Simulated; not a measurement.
# Band structure of Hf₂CO₂ MXene 3 layers in an electric field

Hf₂CO₂ MXene 3 layers, a = 3.323 Å in the plane. Computed with PBE (a plane-wave cutoff of 420 eV and 18 × 18 × 1 k-points). The field stands at right angles to the layer. Each panel has its zero at its own valence-band top.

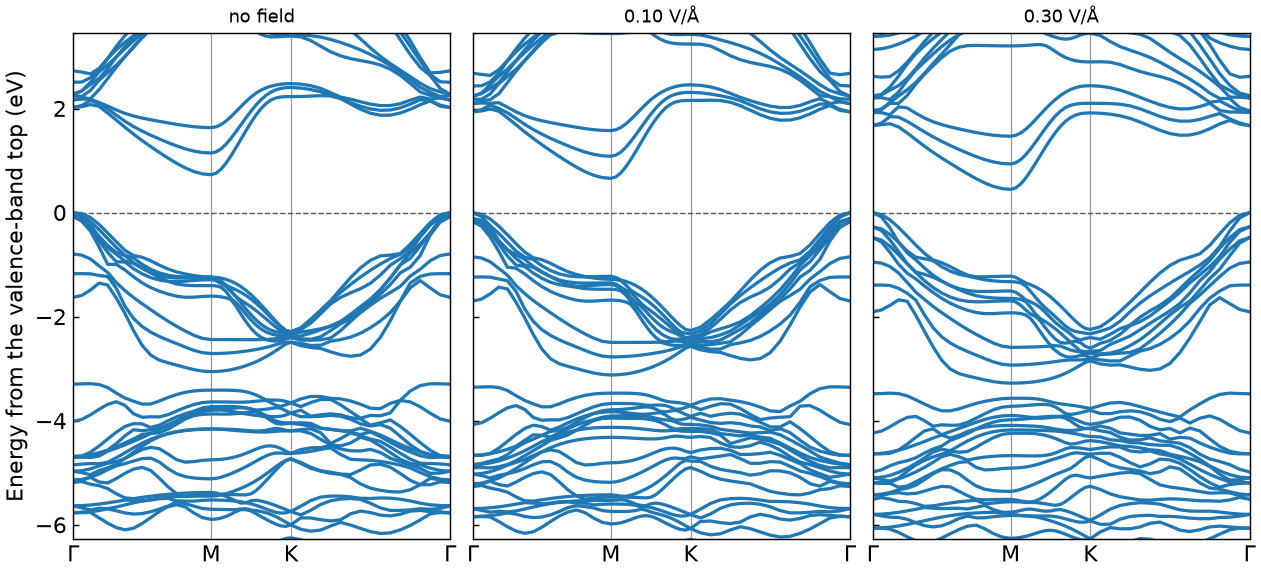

| field | gap on the path (eV) | smallest vertical gap (eV) | valence top | conduction bottom |
| --- | --- | --- | --- | --- |
| no field | 0.73 | 1.97 | Γ | M |
| 0.10 V/Å | 0.66 | 1.88 | Γ | M |
| 0.30 V/Å | 0.45 | 1.67 | Γ | M |

The gap on this path is largest with no field, 0.73 eV, and smallest with 0.30 V/Å, 0.45 eV. Spin–orbit coupling is left out.

Wall times of the underlying runs (PBE-D3(BJ), Hf2CO2, 15 atoms, k-mesh 18×18×1, cutoff 420 eV), all on 4 threads of Intel Xeon Platinum 8488C (Sapphire Rapids), shared host:

| run | runs | wall time |
| --- | --- | --- |
| SCF, bands and DOS | 1 | 87 s |
| SCF and bands | 2 | 84 s each |
